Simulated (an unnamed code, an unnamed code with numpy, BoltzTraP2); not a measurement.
# SiSnC2 (invented, CuAu-ordered zincblende type): |S| of electrons against n = N_ionised, fitted and tested on a withheld row

System: SiSnC2 (invented, CuAu-ordered zincblende type), 1 Si, 1 Sn and 2 C in the cell, space group P-4m2. Cell as run: a = 3.327, b = 3.327, c = 4.762 Å, angles 90.0, 90.0, 90.0°, 4 atoms. From the study “SiSnC2 (invented, CuAu-ordered zincblende type): polar coupling, polarons and model mobilities”.

Method: DFT PBE, scalar-relativistic, plane waves, PAW (unnamed code). Settings shared by all rows: cutoff 420 eV. The relaxation-time mobilities include in-scattering, computed again from the inputs after a first pass without it. The continuum model cannot tell whether a carrier traps itself on a few atoms, as holes do in many halides and oxides. Two models stand side by side: the polaron model dresses the carrier and counts polar modes alone, while the relaxation-time model keeps the bare mass and adds acoustic and impurity scattering, so their mobilities need not agree. Hellwarth's formula also reads low where kT is well under the phonon energy, by about 3kT/2ħω. These are closed-form models on parabolic, isotropic bands, good for trends.

Parabolic valleys; elastic rates added, polar scattering with in-scattering (Rode's ladder).

The table, with one value held back:

```tsv
n = N_ionised (cm⁻³)	|S| of electrons (μV/K)
1.000e15	984
1.000e16	791
1.000e17	605
1.000e18	?
1.000e19	227
1.000e20	82
```

Choose a law, fit it, and give the withheld |S| of electrons (n = N_ionised = 1.000e18 cm⁻³).

**Law.** For a non-degenerate semiconductor the Seebeck coefficient moves by (k/e) ln 10 = 198 μV/K for each decade of carriers, a straight line in log10 n. Only rows with |S| over 200 μV/K (a picked bound, near the onset of degeneracy) and past any maximum of |S| are used. In symbols, S = c0 + c1 log10 n, with |S| of electrons in μV/K.

**Fit.** Least squares on 4 rows: the means are 16.75 for log10 n and 651.75 for the value; the sums about the means are Sxx = 8.75 and Sxy = -1653.25. So c1 = Sxy/Sxx = -188.94 and c0 = 651.75 − c1 × 16.75 = 3816.54.

```tsv
n = N_ionised (cm⁻³)	log10 n	computed	fit	computed − fit
1.000e15	15	984	982.4	1.6
1.000e16	16	791	793.5	-2.5
1.000e17	17	605	604.6	0.4
1.000e19	19	227	226.7	0.3
```

The slope is -189 μV/K a decade, 95 % of the non-degenerate 198.

**Prediction.** At n = N_ionised = 1.000e18 cm⁻³, log10 n = 18, so the law predicts 415.6 μV/K. The computed value is 420 μV/K, 4.4 above the prediction (1.1 % of it). The row lies between fitted rows, so this is an interpolation. The miss is 2.9 times the rms residual of the fit, 1.5.

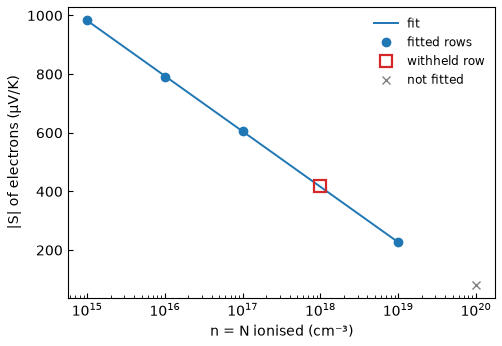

The rows, the fitted law and the withheld row.

Wall times in the study that this comes from, which may hold more runs than are used here (SiSnC2, 4 atoms), all on 2 threads of Arm Neoverse V2, shared host:

| program | run | level | k-mesh | cutoff | dense mesh | runs | wall time |
| --- | --- | --- | --- | --- | --- | --- | --- |
| unnamed code | SCF | PBE | 6×6×4 | 420 eV | – | 1 | 1.2 s |
| unnamed code | cell relaxation | PBE | 6×6×4 | 420 eV | – | 1 | 6.5 s |
| unnamed code | cell relaxation | PBE | 8×8×6 | 420 eV | – | 2 | 9.7 to 11 s each |
| unnamed code | SCF | PBE | 8×8×6 | 420 eV | – | 1 | 2.2 s |
| unnamed code | SCF, dense-mesh levels and bands, from a saved state | PBE | 8×8×6 | 420 eV | 18×18×12 | 1 | 17 s |
| unnamed code | SCF and states at listed k-points, from a saved state | PBE | 8×8×6 | 420 eV | – | 3 | 3.7 to 10 s each |
| BoltzTraP2 | BoltzTraP2 interpolation and integration | PBE | – | – | 18×18×12 | 1 | 4.3 s |
| unnamed code | relaxation of atoms and states at listed k-points | PBE | 6×6×6 | 420 eV | – | 6 | 5.5 to 14 s each |
| unnamed code | DFPT phonons | PBE | 8×8×6 | 420 eV | – | 1 | 84 s |
| unnamed code | SCF | PBE, spin-orbit | 8×8×6 | 420 eV | – | 1 | 14 s |
| unnamed code | SCF, dense-mesh levels and bands, from a saved state | PBE, spin-orbit | 8×8×6 | 420 eV | 16×16×10 | 1 | 76 s |
| unnamed code | SCF and states at listed k-points, from a saved state | PBE, spin-orbit | 8×8×6 | 420 eV | – | 3 | 17 to 58 s each |
| BoltzTraP2 | BoltzTraP2 interpolation and integration | PBE, spin-orbit | – | – | 16×16×10 | 1 | 3.9 s |

[Launcher and loader lines and one remark on files are left out of these logs.]

[Logs are printed without paths, hosts, clocks, repeated set-up lines and the standing remarks that a program may print on its own settings, such as how far it seeks lower states.]

[Hosts, paths, dates, database ids (printed as entryN), source tags and the programs' standing remarks are cut or masked in the printed files.]
